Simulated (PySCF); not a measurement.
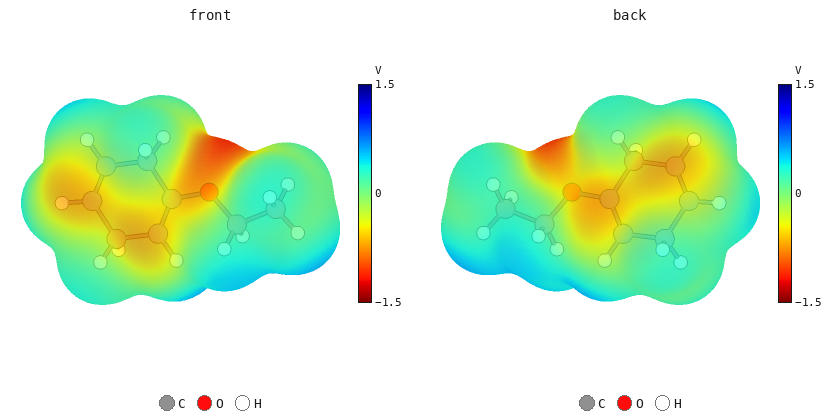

Figure. C₈H₁₂O (SMILES CCOC1=CCC=CC1). The electrostatic potential painted on the density surface at 0.001 e/bohr³, seen from the front and from behind; the colour scale runs from red (negative) to blue (positive).

Geometry: GFN2-xTB.

Method: PBE0/pcSseg-1, SCF density, gas phase, non-relativistic in PySCF.

```xyz
21

C     3.5342    0.0356    0.0011
C     2.1308   -0.5477   -0.0470
O     1.2136    0.5205    0.0433
C    -0.1251    0.2395    0.0205
C    -0.6742   -0.9642   -0.0800
C    -2.1554   -1.1933   -0.0984
C    -2.9440    0.0710    0.0064
C    -2.3966    1.2684    0.1063
C    -0.9226    1.5093    0.1274
H     3.6784    0.5778    0.9314
H     4.2693   -0.7611   -0.0669
H     3.6768    0.7256   -0.8257
H     1.9776   -1.0956   -0.9875
H     1.9783   -1.2455    0.7886
H    -0.0712   -1.8565   -0.1554
H    -2.4331   -1.8625    0.7265
H    -2.4339   -1.7176   -1.0220
H    -4.0196   -0.0425   -0.0041
H    -3.0148    2.1530    0.1794
H    -0.6383    2.1754   -0.6954
H    -0.6391    2.0271    1.0509
```

Q: Where is the surface potential most negative and most positive?

A: The most negative region (about −1.1 V) lies over O3, the most positive (about +0.6 V) over C2, H11 and H15. O3 is a likely acceptor of a hydrogen bond.

Q: How polar is the molecule by this calculation?

A: Its dipole moment is 0.96 D.

The PBE0/pcSseg-1 NMR shielding run behind this (21 atoms in its input) took 2.3 min of wall time on one thread of Intel Xeon at 2.5 GHz, with a peak memory of 1 GiB. The host was shared with other jobs, which can slow a run.
